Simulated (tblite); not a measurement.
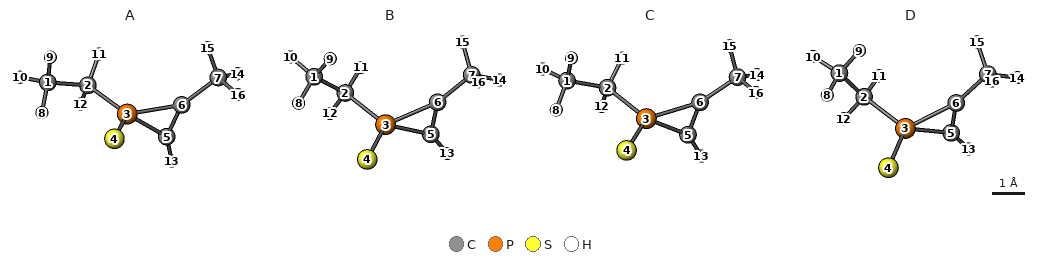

4 geometries from one relaxation of C₅H₉PS, in shuffled order. The picture is a ball-and-stick view, seen from a free direction.

These are results of GFN2-xTB geometry optimisation, gas phase (tblite 0.8.0), not measurements. 

### Put them in the order of the run, from the start to the converged end.

A, C, B, D. They are steps 0, 39, 86, 159, at +41.8 kcal/mol, +1.68 kcal/mol, +0.52 kcal/mol relative to the last. After 159 geometry steps the energy has fallen by 41.8 kcal/mol. The largest move after the best rigid fit is that of H16, 1.00 Å. Largest moves by element: H 1.00 Å, S 0.99 Å, P 0.51 Å, C 0.50 Å. Some distances before and after: P3–S4 1.719 → 1.941 Å, C6–C7 1.517 → 1.470 Å, C2–H12 1.135 → 1.094 Å, C2–P3 1.811 → 1.851 Å. Among the angles between lasting bonds that change: C6–C5–H13 149.9° → 140.0°, S4–P3–C6 116.7° → 126.1°, C2–P3–C6 120.4° → 111.0°. Among other motions, torsion angles change about C2–P3 by about 50°, C6–C7 by about 45°. Cost: 0.87 s on 1 thread of Arm Neoverse V2 (shared host).
